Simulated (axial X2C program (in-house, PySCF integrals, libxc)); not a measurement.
## Relativistic diatomic calculation, with input and output: DbLi⁻

System: DbLi⁻, single determinant with Ω = 1/2.
Method: PBE0, two-component X2C with atomic mean-field Coulomb and Gaunt terms, Db dyall-acv3z, Li dyall-av3z (cores contracted) (axial X2C program (in-house, PySCF integrals, libxc)).

## Input file
```
{"zs": [105, 3], "q": -1, "bas": ["dyall-acv3z", "dyall-av3z"], "levels": ["PBE0", "HF", "BP86"], "cc": true, "r0": 2.82, "thr": -1.0, "nmax": 90, "npts": 10, "nst": 2, "ntry": 6}
```

The line is the task of a batch: nuclear charges, charge, bases, the levels to run, a first guess of the distance and further settings. This report covers PBE0 with spin-orbit coupling. The log is that of the reference distance 2.867 Å.

Hardware: 1 thread of Arm Neoverse V1, 24 GiB of memory available, shared host.

The run was one of a batch that the task file lists, launched with:
```bash
python <driver script> task.json out
```

## The program's output
```
two-component X2C + atomic mean field  PBE0
basis functions 282  fitting functions 1218  grid points 5085
iter        total energy     max residual
   1     -39646.286028499     1.60e+02
   2     -39647.883403004     1.34e+02
   3     -39648.865587604     1.03e+02
   4     -39649.472787677     7.97e+01
   5     -39649.959711150     6.08e+01
   6     -39650.398083563     2.44e+01
   7     -39650.447728184     2.20e+01
   8     -39650.573433743     7.40e+00
   9     -39650.591175039     7.42e+00
  10     -39650.619622670     8.09e+00
  11     -39650.642587739     4.39e+00
  12     -39650.646253194     6.71e+00
  13     -39650.658858048     1.74e+00
  14     -39650.662827889     2.70e+00
  15     -39650.666820480     1.97e+00
  16     -39650.669109148     9.68e-01
  17     -39650.670601705     9.59e-01
  18     -39650.672589355     1.16e+00
  19     -39650.673721446     1.09e+00
  20     -39650.675090551     5.91e-01
  21     -39650.676472406     7.13e-01
  22     -39650.677199046     4.36e-01
  23     -39650.678101646     3.79e-01
  24     -39650.678595028     3.33e-01
  25     -39650.679025613     3.53e-01
  26     -39650.679419648     2.39e-01
  27     -39650.679827354     3.97e-01
  28     -39650.680179781     2.66e-01
  29     -39650.680433552     2.72e-01
  30     -39650.680633021     2.04e-01
  31     -39650.680768771     1.75e-01
  32     -39650.680850535     1.22e-01
  33     -39650.680901965     1.13e-01
  34     -39650.680924458     8.80e-02
  35     -39650.680936477     3.69e-02
  36     -39650.680945301     6.37e-02
  37     -39650.680951548     3.15e-02
  38     -39650.680955446     1.60e-02
  39     -39650.680957414     2.83e-02
  40     -39650.680958846     2.83e-02
  41     -39650.680959855     1.43e-02
  42     -39650.680960559     1.96e-02
  43     -39650.680960956     1.30e-02
  44     -39650.680961339     6.91e-03
  45     -39650.680961608     1.50e-02
  46     -39650.680961774     1.56e-02
  47     -39650.680962020     8.36e-03
  48     -39650.680962326     9.34e-03
  49     -39650.680962602     1.23e-02
  50     -39650.680962915     1.07e-02
  51     -39650.680963219     8.73e-03
  52     -39650.680963451     7.27e-03
  53     -39650.680963668     6.05e-03
  54     -39650.680963847     9.91e-03
  55     -39650.680963948     7.32e-03
  56     -39650.680964060     4.01e-03
  57     -39650.680964149     2.40e-03
  58     -39650.680964187     1.71e-03
  59     -39650.680964218     1.34e-03
  60     -39650.680964234     1.51e-03
  61     -39650.680964243     1.32e-03
  62     -39650.680964249     9.18e-04
  63     -39650.680964252     5.29e-04
  64     -39650.680964255     4.67e-04
  65     -39650.680964256     4.13e-04
  66     -39650.680964257     2.59e-04
  67     -39650.680964258     3.63e-04
  68     -39650.680964258     1.94e-04
  69     -39650.680964259     2.03e-04
  70     -39650.680964259     1.89e-04
  71     -39650.680964259     1.18e-04
  72     -39650.680964259     3.74e-07
converged
one-electron -53604.52141323  Coulomb 14577.62500624  exact exchange -155.09766745  xc functional -477.59073067  nuclear repulsion 58.14120036  atomic mean-field constant -49.23735951
```

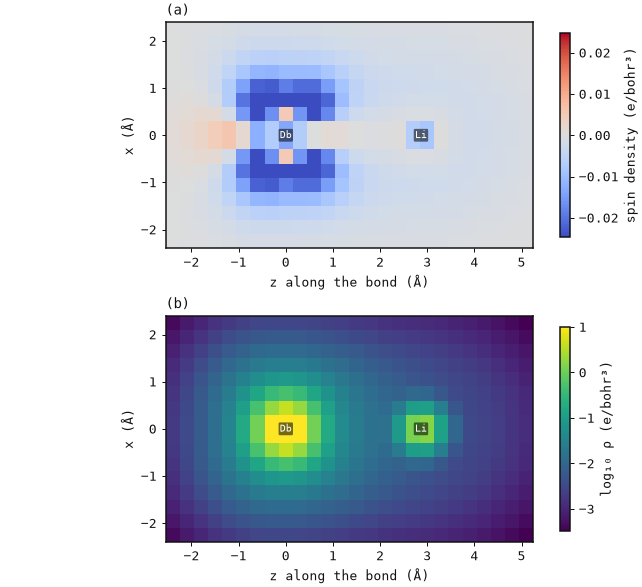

Figure 1. (a) spin density; (b) electron density on a logarithmic scale, in a plane that holds the axis, at 2.87 Å, on points 0.3 Å apart (one half computed, the other mirrored); the structure near the nuclei is finer than these points.

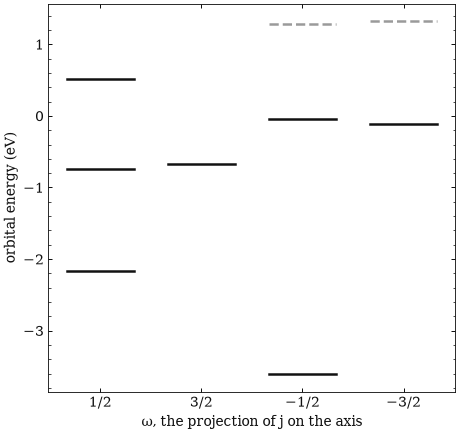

Figure 2. Orbital energies near the frontier at 2.87 Å, filled (solid) and empty (dashed). The highest filled spinor (1/2; 69 % Db p, 18 % Li p) lies at 0.52 eV, the lowest empty one (−1/2; 73 % Li p, 23 % Li s) at 1.29 eV. A filled level above zero is held only by the finite basis .

## What the run reported

| quantity | value |
| --- | --- |
| outcome | not converged in a step after the SCF shown |
| wall time | 23 s |
| peak memory | 0.57 GiB |

## What went wrong

The SCF whose log is shown converged, but a later step did not. The run therefore gave no full result.
